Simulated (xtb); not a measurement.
**GFN1-xTB run of C3H9NSi (SMILES C[SiH]1CCN1)**

Aim: the vertical ionisation energy of C3H9NSi at GFN1-xTB, from 2 runs. 

The calculation is run with xtb 6.7.1.

**1. The structure to begin with**

C3H9NSi has 14 atoms, charge 0, and is taken as a singlet. SMILES: `C[SiH]1CCN1`. Geometry: relaxed at GFN2-xTB.

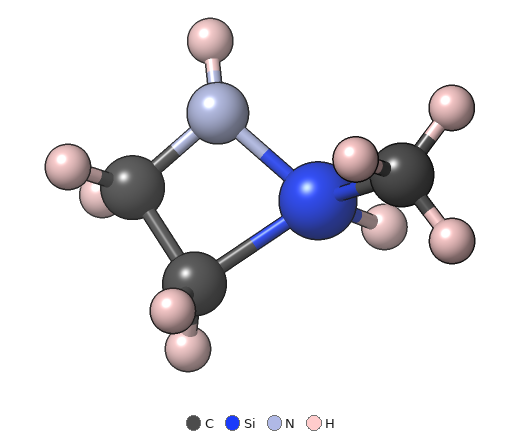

The structure, seen from a chosen angle (carbon dark grey, silicon blue, nitrogen light blue, hydrogen pink).

**2. Energy and gradient at GFN1-xTB**

struc.tmol reads:

```
$coord
     -2.677458459676     -1.139240291492      2.961484296207  c
      0.421654590188     -0.217488579683      1.433659621709  si
      1.313340759354     -1.390365996193     -1.868882445471  c
      1.350284905090      1.376778865357     -2.722509530487  c
      0.265638801339      2.444417433987     -0.430725275586  n
     -3.128177037661      0.149477336458      4.490575087209  h
     -4.236406923447     -1.105092940420      1.629416350959  h
     -2.562336344164     -3.023694080230      3.759364460547  h
      2.495232169478     -0.428797754939      3.284325107338  h
      3.123320441520     -2.330580332240     -2.066339928233  h
     -0.099985409254     -2.501902902698     -2.854941537301  h
      3.267884490054      2.061842380057     -3.093028131742  h
      0.180147591461      1.780027523091     -4.379440293820  h
      0.286860425718      4.324600441684     -0.142976678589  h
$end
```

Run with:

```
xtb struc.tmol --grad --json --gfn 1 > struc.out 2> xtb.err
```

What it wrote:

```text
* xtb version 6.7.1
[...]
          :  # basis functions                  44          :
[...]
          :  # electrons                        30          :
[...]
          :  Hamiltonian                  GFN1-xTB          :
[...]
          :  net charge                          0          :
          :  unpaired electrons                  0          :
[...]
   *** convergence criteria satisfied after 10 iterations ***
[...]
         ::                     SUMMARY                     ::
         :::::::::::::::::::::::::::::::::::::::::::::::::::::
         :: total energy             -16.251441378320 Eh    ::
         :: gradient norm              0.044883686286 Eh/a0 ::
         :: HOMO-LUMO gap              5.666682090692 eV    ::
         ::.................................................::
         :: SCC energy               -16.452773378938 Eh    ::
         :: -> electrostatic           0.019454848225 Eh    ::
         :: repulsion energy           0.206190848702 Eh    ::
         :: dispersion energy         -0.004858848084 Eh    ::
         :: halogen bond corr.         0.000000000000 Eh    ::
         :: add. restraining           0.000000000000 Eh    ::
         :: total charge              -0.000000000000 e     ::
         :::::::::::::::::::::::::::::::::::::::::::::::::::::
[...]
        15        2.0000           -0.3886059             -10.5745 (HOMO)
        16                         -0.1803592              -4.9078 (LUMO)
[...]
     #   Z sym  total        # sym  WBO       # sym  WBO       # sym  WBO
 ---------------------------------------------------------------------------
     1   6 c    3.955 --     2 si   1.042     8 h    0.945     7 h    0.944
                             6 h    0.941
     2  14 si   4.532 --     5 n    1.294     1 c    1.042     3 c    0.977
                             9 h    0.920
     3   6 c    3.951 --     4 c    0.983     2 si   0.977    10 h    0.959
                            11 h    0.954
     4   6 c    3.967 --     3 c    0.983    12 h    0.982    13 h    0.981
                             5 n    0.939
     5   7 n    3.246 --     2 si   1.294     4 c    0.939    14 h    0.929
     6   1 h    0.999 --     1 c    0.941
     7   1 h    1.001 --     1 c    0.944
     8   1 h    0.999 --     1 c    0.945
     9   1 h    0.995 --     2 si   0.920
[...]
          | TOTAL ENERGY              -16.251441378320 Eh   |
          | GRADIENT NORM               0.044883686286 Eh/α |
          | HOMO-LUMO GAP               5.666682090692 eV   |
           -------------------------------------------------
[...]
```

Standard error:

```text
normal termination of xtb
```

Run time: 0.038 s. Hardware: 1 thread of Intel Xeon 6975P-C (Granite Rapids), shared host.

**3. The doublet cation, same level**

struc.xyz reads:

```xyz
14
C3H9NSi
C     -1.41685    -0.60286     1.56715
Si     0.22313    -0.11509     0.75866
C      0.69499    -0.73575    -0.98897
C      0.71454     0.72856    -1.44069
N      0.14057     1.29353    -0.22793
H     -1.65536     0.07910     2.37631
H     -2.24181    -0.58479     0.86225
H     -1.35593    -1.60007     1.98937
H      1.32042    -0.22691     1.73799
H      1.65279    -1.23329    -1.09346
H     -0.05291    -1.32395    -1.51077
H      1.72929     1.09108    -1.63676
H      0.09533     0.94195    -2.31750
H      0.15180     2.28848    -0.07566
```

Run with:

```
xtb struc.xyz --gfn 1 --chrg 1 -u 1 --grad > xtb.out 2> xtb.err
```

What it wrote:

```text
* xtb version 6.7.1
[...]
          :  # basis functions                  44          :
[...]
          :  # electrons                        29          :
[...]
          :  Hamiltonian                  GFN1-xTB          :
[...]
          :  net charge                          1          :
          :  unpaired electrons                  1          :
[...]
   *** convergence criteria satisfied after 16 iterations ***
[...]
         ::                     SUMMARY                     ::
         :::::::::::::::::::::::::::::::::::::::::::::::::::::
         :: total energy             -15.747774736292 Eh    ::
         :: gradient norm              0.048507443496 Eh/a0 ::
         :: HOMO-LUMO gap              6.291955585716 eV    ::
         ::.................................................::
         :: SCC energy               -15.949106736915 Eh    ::
         :: -> electrostatic           0.095065258932 Eh    ::
         :: repulsion energy           0.206190848708 Eh    ::
         :: dispersion energy         -0.004858848084 Eh    ::
         :: halogen bond corr.         0.000000000000 Eh    ::
         :: add. restraining           0.000000000000 Eh    ::
         :: total charge               1.000000000080 e     ::
         :::::::::::::::::::::::::::::::::::::::::::::::::::::
[...]
        15        1.1760           -0.6102795             -16.6066 (HOMO)
        16                         -0.3790544             -10.3146 (LUMO)
[...]
     #   Z sym  total        # sym  WBO       # sym  WBO       # sym  WBO
 ---------------------------------------------------------------------------
     1   6 C    3.919 --     2 Si   0.994     7 H    0.925     8 H    0.916
                             6 H    0.913
     2  14 Si   4.190 --     5 N    1.124     1 C    0.994     9 H    0.866
                             3 C    0.834
     3   6 C    3.814 --     4 C    0.990    11 H    0.937    10 H    0.928
                             2 Si   0.834
     4   6 C    3.917 --     3 C    0.990     5 N    0.967    13 H    0.939
                            12 H    0.916
     5   7 N    3.210 --     2 Si   1.124     4 C    0.967    14 H    0.901
     6   1 H    0.984 --     1 C    0.913
     7   1 H    0.990 --     1 C    0.925
     8   1 H    0.985 --     1 C    0.916
     9   1 H    0.959 --     2 Si   0.866
[...]
          | TOTAL ENERGY              -15.747774736292 Eh   |
          | GRADIENT NORM               0.048507443496 Eh/α |
          | HOMO-LUMO GAP               6.291955585716 eV   |
           -------------------------------------------------
[...]
```

Standard error:

```text
normal termination of xtb
```

It took 0.03 s on 1 thread of Intel Xeon 6975P-C (Granite Rapids), shared host.

**4. Outcome**

Level: GFN1-xTB.

| quantity | value |
| --- | --- |
| singlet C3H9NSi: total energy | -16.25144 Eh |
| singlet C3H9NSi: dipole moment | 0.73 D |
| singlet C3H9NSi: HOMO energy | -10.57 eV |
| singlet C3H9NSi: LUMO energy | -4.91 eV |
| singlet C3H9NSi: HOMO–LUMO gap | 5.67 eV |
| singlet C3H9NSi: dispersion energy | -12.76 kJ/mol |
| singlet C3H9NSi: largest force on an atom | 1.681 eV/Å |
| doublet cation: total energy | -15.74777 Eh |
| doublet cation: HOMO energy (partly filled) | -16.61 eV |
| doublet cation: LUMO energy | -10.31 eV |
| doublet cation: dispersion energy | -12.76 kJ/mol |
| doublet cation: largest force on an atom | 1.447 eV/Å |
| vertical ionisation energy (to the doublet cation) | 13.705 eV |

In words: The vertical ionisation energy comes to 13.71 eV (1322 kJ/mol). The largest force (singlet C3H9NSi) is 1.68 eV/Å: the shape isn't a stationary point for this species at this level. xTB total energies overstate such differences by several eV unless an empirical shift is taken off; none is applied here. Mulliken charges (doublet cation) run from -0.28 on N5 to +0.47 on Si2.
